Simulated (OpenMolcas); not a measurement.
# CCSD(T)/def2-TZVPPD run of F2 (fluorine)

What is the vertical singlet–triplet gap of F2 (fluorine) at CCSD(T)/def2-TZVPPD? 

Program for the calculation: OpenMolcas 26.06.

## Step 1: Starting point

The species is F2 (2 atoms), meant as a singlet with charge 0. As SMILES, `FF`. The shape is that of a PBE0-D4/def2-TZVP optimisation.

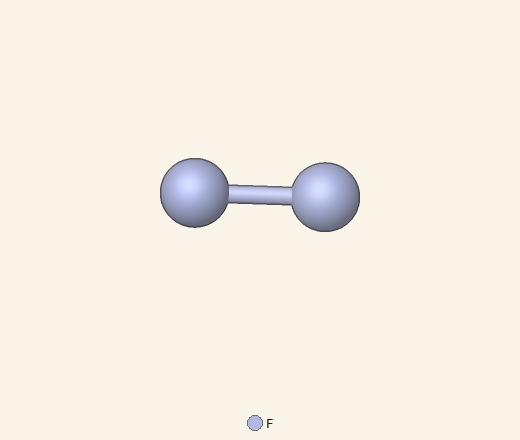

Viewed from a chosen angle; fluorine light blue.

## Step 2: A single-point energy at CCSD(T)/def2-TZVPPD

File job.inp:

```
* F2 CCSD(T)
>>> EXPORT MOLCAS_PRINT=2
&GATEWAY
BASLIB = $CurrDir
COORD
2
bohr
F     -1.10341108     0.40137783    -0.55746921
F      1.10341108    -0.40137783     0.55746921
BASIS = def2-TZVPPD
GROUP = NoSym
&SEWARD
&SCF
PRORBITALS = 0
&RASSCF
FILEORB = $Project.ScfOrb
SPIN = 1
NACTEL = 0 0 0
INACTIVE = 9
RAS2 = 0
OUTORBITALS = Canonical
ORBLISTING = Nothing
&MOTRA
JOBIPH
FROZEN = 2
&CCSDT
CCT
TRIPLES = 2
ITERATIONS = 50
EXTRAPOLATION = 5 4
```

The basis set def2-TZVPPD is read from a file made from the Basis Set Exchange's data (not shown).

Launch:

```
$ export MOLCAS_MEM=1860
$ pymolcas job.inp > job.log
```

The program printed:

```text
--- Start Module: gateway ---

                                              &GATEWAY

                       available to each process: 1.9 GB of memory, 1 thread

 Basis Set     1 Label: F.DEF2-TZVPPD
 Basis set is read from library:.
 basistype.tbl is not found

++    Symmetry information:
      ---------------------

                    Character Table for C1

                             E
                    a        1  x, y, xy, Rz, z, xz, Ry, yz, Rx, I
--

++    Basis set information:
      ----------------------

      Basis set label: F.DEF2-TZVPPD.........

      Electronic valence basis set:
      ------------------
      Associated Effective Charge   9.000000 au
      Associated Actual Charge      9.000000 au
      Nuclear Model: Point charge

      Shell  nPrim  nBasis  Cartesian Spherical Contaminant
         s      12       6        X
         p       7       4        X
         d       3       3                 X
         f       1       1                 X
--

++    Molecular structure info:
      -------------------------

                    ************************************************
                    **** Cartesian Coordinates / bohr, angstrom ****
                    ************************************************

     Center  Label                x              y              z                     x              y              z
        1      F1              -1.103411       0.401378      -0.557469             -0.583900       0.212400      -0.295000
        2      F2               1.103411      -0.401378       0.557469              0.583900      -0.212400       0.295000
--

            Nuclear Potential Energy             31.15945081 au

--- Stop Module: gateway /rc=_RC_ALL_IS_WELL_ ---

--- Start Module: seward ---

                                              &SEWARD

                       available to each process: 1.9 GB of memory, 1 thread

               SEWARD will generate:
                  Multipole Moment integrals up to order  2
                  Kinetic Energy integrals
                  Nuclear Attraction integrals (point charge)
                  One-Electron Hamiltonian integrals
                  Velocity integrals
                  Orbital angular momentum around (  0.0000   0.0000   0.0000 )
                  Velocity quadrupole around (  0.0000   0.0000   0.0000 )
                  Two-Electron Repulsion integrals

                   Integrals are discarded if absolute value <: 1.00E-14
                   Integral cutoff threshold is set to       <: 1.00E-16

            Nuclear Potential Energy             31.15945081 au

      Basis set specifications :
      Symmetry species         a
      Basis functions           80

--- Stop Module: seward /rc=_RC_ALL_IS_WELL_ ---
--- Module seward spent 2 seconds ---

--- Start Module: scf ---

                                                &SCF

                       available to each process: 1.9 GB of memory, 1 thread

++    Input section:
      --------------

      Header of the integral files:

      Cartesian coordinates in angstrom:
      -----------------------------------------------------
      No.  Label        X            Y            Z
      -----------------------------------------------------
       1   F1        -0.58390000   0.21240000  -0.29500000
       2   F2         0.58390000  -0.21240000   0.29500000
      -----------------------------------------------------
      Nuclear repulsion energy =   31.15945081
--

++    Orbital specifications:
      -----------------------

      Symmetry species               1
                                     a
      Frozen orbitals                0
      Occupied orbitals              9
      Secondary orbitals            71
      Deleted orbitals               0
      Total number of orbitals      80
      Number of basis functions     80
--

      Molecular charge                           0.000

++    Optimization specifications:
      ----------------------------

      SCF Algorithm: Conventional
      Minimized density differences are used
      Number of density matrices in core                 5
      Maximum number of NDDO SCF iterations            400
      Maximum number of HF SCF iterations              400
      Threshold for SCF energy change             1.00E-09
      Threshold for density matrix                1.00E-04
      Threshold for Fock matrix                   1.50E-04
      Threshold for linear dependence             1.00E-09
      Threshold at which DIIS is turned on        1.50E-01
      Maximum depth in the DIIS procedure                5
      Maximum depth in the BFGS Hessian update          30
      Threshold at which QNR/C2DIIS is turned on  7.50E-02
      Threshold for Norm(delta) (QNR/C2DIIS)      1.00E-03
      All orbitals punched on: SCFORB
--

      Input vectors read from INPORB
      Orbital file label: *Guess orbitals

++ Convergence information
                                   SCF        iterations: Energy and convergence statistics

[... 12 lines left out ...]
       Convergence after   9 Iterations
[... 3 lines left out ...]
 *                                             SCF/KS-DFT Program, Final results                                             *
 *                                                       Final Results                                                       *
[... 36 lines left out ...]
      Dipole Moment (debye):
[... 32 lines left out ...]
      Nuclear repulsion energy =   31.15945081
[... 68 lines left out ...]
                                         RASSCF iterations: Energy and convergence statistics
[... 8 lines left out ...]
      Convergence after  4 iterations
[... 2 lines left out ...]
      Natural orbitals and occupation numbers for root  1
[... 2 lines left out ...]
      *                                                    Final results                                                     *
[... 2 lines left out ...]
++    Final optimization conditions:
[... 3 lines left out ...]
      RASSCF energy for state  1                   -198.76886604
[... 9 lines left out ...]
      Final state energy(ies):
[... 2 lines left out ...]
::    RASSCF root number  1 Total energy:   -198.76886604
      Von Neumann Entropy (Root   1) = -0.00000
[... 28 lines left out ...]
      Dipole Moment (debye):
[... 12 lines left out ...]
      Natural orbitals for root   1 are written to the RASORB.1 file
      Spin density orbitals for root   1 are written to the SPDORB.1 file
[... 10 lines left out ...]
      *** WARNING: Default frozen orbitals is overwritten by user input.
[... 14 lines left out ...]
      Nuclear repulsion energy =   31.15945081
[... 32 lines left out ...]
      Symmetry species                           1
      Frozen orbitals                            2
      Deleted orbitals                           0

      Wave function specifications from previous RASSCF:
      --------------------------------------------------

      Number of closed shell electrons          18
      Number of electrons in active shells       0
      Max number of holes in RAS1 space          0
      Max number of electrons in RAS3 space      0
      Number of inactive orbitals                9
      Number of active orbitals                  0
      Number of secondary orbitals              71
      Spin quantum number                      0.0
      State symmetry                             1
      Number of configuration state fnc.         1
      Number of root(s) available                1
      CI root used                               1
      This is a closed shell RHF reference function

      Orbital specifications from previous RASSCF:
      --------------------------------------------

      Symmetry species                           1
      Frozen orbitals                            0
      Inactive orbitals                          9
      Active orbitals                            0
      Secondary orbitals                        71
      Deleted orbitals                           0
      Number of basis functions                 80

      SCF energy:   -198.76886604
      -----------

      Required WRK size-sum :              1294848

      Wave function specifications:
      -----------------------------

      Spin mutiplicity                           1
      State symmetry                             1

      Orbital specifications:
      -----------------------

      Symmetry species                           1
      Total no. of orbitals                     78
      No. of occupied orbitals with alpha spin   7
      No. of occupied orbitals with beta spin    7
      No. of virtual orbitals with alpha spin   71
      No. of virtual orbitals with beta spin    71

      Methods and options:
      --------------------

      Max no. of iterations                  50
      Type of denominators                  diagonal Fock matrix elements
      energy convergence criterium                0.00000010000000

 DIIS EXTRAPOLATION USED     : YES
 FIRST ITERATION OF EXT.     :  5
 EXTRAPOLATION CYCLE         :  4

 SPIN ADAPTATION             : NONE
 RST. INF. WILL BE SAVED IN  : RSTART
 PREFERENCE MATRIX MULT.     : NORMAL
 DENOMINATOR SHIFT FOR OCC.  :      0.00000
 DENOMINATOR SHIFT FOR VIRT. :      0.00000
 LEVEL OF OUTPUT PRINTING    : MINIMAL
 INPUT/OUTPUT HANDLING       : Standard SQ
 MATRIX OPERATIONS           : ESSL

  nProcs, myRank                    1                    0
  Basic Work space requirements    :              1604002
  Max Size            232498275
  Final Work space requirements    :              1847362
  Allocation of work space   : Done

      Iteration       Total enegy      Corr. energy      Difference
          1         -199.28663936      -0.51777332      -0.51777332
          2         -199.27558413      -0.50671810       0.01105522
          3         -199.29055686      -0.52169082      -0.01497272
[... 8 lines of this table left out ...]
         12         -199.29165536      -0.52278933      -0.00000003
      Convergence after                    13  Iterations

      Total energy (diff) :    -199.29165536      -0.00000003
      Correlation energy  :        -0.5227893273255
      Reference energy    :      -198.7688660362535
      E1aa   contribution :       0.00000000
      E1bb   contribution :       0.00000000
      E2aaaa contribution :      -0.05733209
      E2bbbb contribution :      -0.05733209
      E2abab contribution :      -0.40812514

 Five largest amplitudes of :T1aa
  SYMA   SYMB   SYMI   SYMJ     A      B      I      J     VALUE
    1      0      1      0     26      0      5      0    -0.0147755897
    1      0      1      0     40      0      5      0     0.0147409834
    1      0      1      0      4      0      4      0    -0.0139952355
    1      0      1      0      3      0      3      0     0.0139952355
    1      0      1      0     32      0      5      0     0.0113716006
 Euclidian norm is :     0.0455504513

 Five largest amplitudes of :T1bb
  SYMA   SYMB   SYMI   SYMJ     A      B      I      J     VALUE
    1      0      1      0     26      0      5      0    -0.0147755897
    1      0      1      0     40      0      5      0     0.0147409834
    1      0      1      0      4      0      4      0    -0.0139952355
    1      0      1      0      3      0      3      0     0.0139952355
    1      0      1      0     32      0      5      0     0.0113716006
 Euclidian norm is :     0.0455504513

 Five largest amplitudes of :T2aaaa
  SYMA   SYMB   SYMI   SYMJ     A      B      I      J     VALUE
    1      1      1      1     21      5      7      5    -0.0163278817
    1      1      1      1     20      5      6      5    -0.0163278817
    1      1      1      1     20      1      6      5    -0.0119955592
    1      1      1      1     21      1      7      5    -0.0119955592
    1      1      1      1     32      5      5      2    -0.0096235919
 Euclidian norm is :     0.0979031904

 Five largest amplitudes of :T2bbbb
  SYMA   SYMB   SYMI   SYMJ     A      B      I      J     VALUE
    1      1      1      1     21      5      7      5    -0.0163278817
    1      1      1      1     20      5      6      5    -0.0163278817
    1      1      1      1     20      1      6      5    -0.0119955592
    1      1      1      1     21      1      7      5    -0.0119955592
    1      1      1      1     32      5      5      2    -0.0096235919
 Euclidian norm is :     0.0979031904

 Five largest amplitudes of :T2abab
  SYMA   SYMB   SYMI   SYMJ     A      B      I      J     VALUE
    1      1      1      1      5      5      5      5    -0.0894747414
    1      1      1      1      5      1      5      5    -0.0707485572
    1      1      1      1      1      5      5      5    -0.0707485572
    1      1      1      1      1      1      5      5    -0.0567985900
    1      1      1      1      5      9      5      5     0.0355009500
 Euclidian norm is :     0.3085883979

      Happy Landing!

  **********************************
   Triples Contribution Calculation
  **********************************

 NORB  78
 NOA    7
 NOB    7
 NVA   71
 NVB   71

 NUMBER OF IRREPS             :  1
 MULTIPLICITY                 :  1
 OVERALL SYMMETRY STATE       :  1
 METHOD                       : CCSD+T(CCSD)+<T3(1)WT1> = CCSD(T)
 TYPE OF DENOMINATOR          : DIAGONAL
 SPIN ADAPTATION             : NONE
 CCSD RESULTS LOAD FROM FILE : RSTART
 PREFERENCE MATRIX MULT.     : NORMAL
 DENOMINATOR SHIFT FOR OCC.  :  0.00000E+00
 DENOMINATOR SHIFT FOR VIRT. :  0.00000E+00
 LEVEL OF OUTPUT PRINTING    : MINIMAL
 INPUT/OUTPUT HANDLING       : Standard SQ
 MATRIX HANDLING             : ESSL
 IJ CYCLE SEGMENTED          : NO

  Work space requirements :              2425286
  Allocation of work space : Done
       CCSD     =      -199.2916553635790
       T3 corr. =        -0.0174522039617
       CCSD + T3=      -199.3091075675407
  T3 energy decomposition into spin parts
  Eaaa =  -3.3177746284365582E-004
  Eaab =  -8.3943245180144472E-003
  Eabb =  -8.3943245180144576E-003
  Ebbb =  -3.3177746284365577E-004

      Happy Landing!

--- Stop Module: ccsdt /rc=_RC_ALL_IS_WELL_ ---
--- Module ccsdt spent 19 seconds ---

.##################.
.# Happy landing! #.
.##################.

    Timing: Wall=28.00 User=24.29 System=3.03
```

Wall time 29 s (1 thread of Intel Xeon Platinum 8488C (Sapphire Rapids), shared host); peak memory 0.45 GiB.

(Continued in part 2 of 2.)
